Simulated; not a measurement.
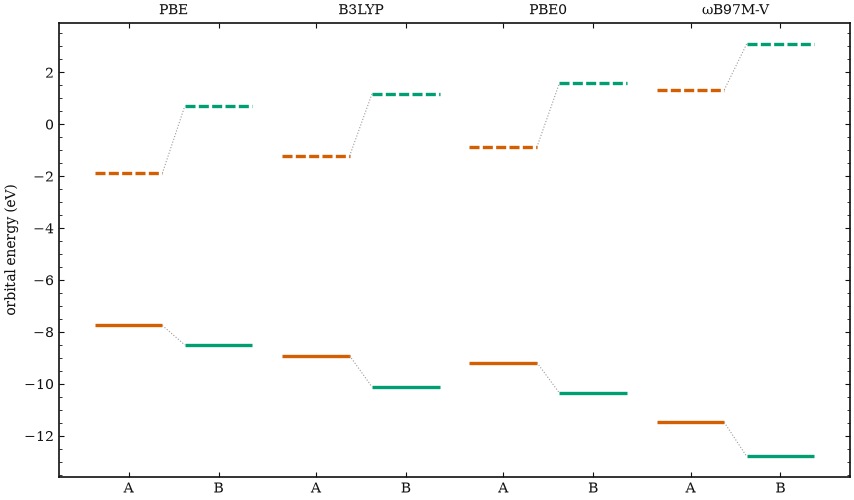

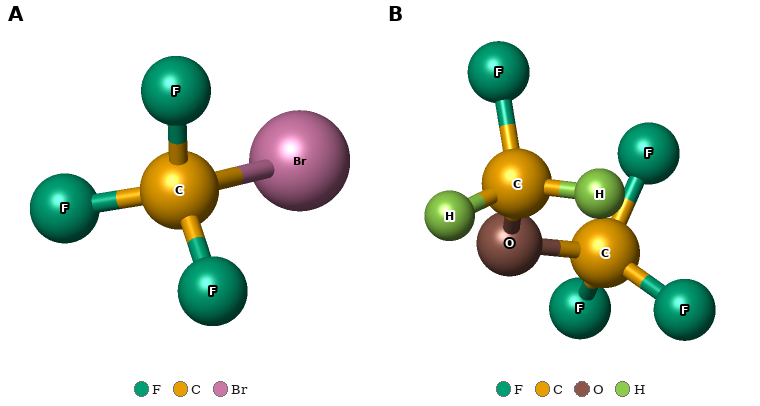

One change: A, CBrF₃ (SMILES FC(F)(F)Br), becomes B, C₂H₂F₄O (SMILES FCOC(F)(F)F). Br on C is replaced by CH₂FO (bound through O). HOMO (solid) and LUMO (dashed) computed in def2-TZVPP at PBE0-D4/def2-TZVP geometries, both minima by their frequencies, gas phase. Empty levels above zero depend strongly on the basis.

What does the change do to HOMO and LUMO?

PBE: the HOMO falls by 0.75 eV, the LUMO rises by 2.59 eV, and the separation goes from 5.86 to 9.20 eV. B3LYP: the HOMO falls by 1.21 eV, the LUMO rises by 2.40 eV, and the separation goes from 7.70 to 11.31 eV. PBE0: the HOMO falls by 1.17 eV, the LUMO rises by 2.46 eV, and the separation goes from 8.31 to 11.93 eV. ωB97M-V: the HOMO falls by 1.32 eV, the LUMO rises by 1.78 eV, and the separation goes from 12.80 to 15.90 eV.

Do the functionals agree on the effect?

They agree on the direction for both levels; the HOMO shift lies between −1.32 and −0.75 eV and the LUMO shift between 1.78 and 2.59 eV, while the separations themselves differ by up to 6.9 eV between functionals.

Caveats: one conformer of each flexible molecule.
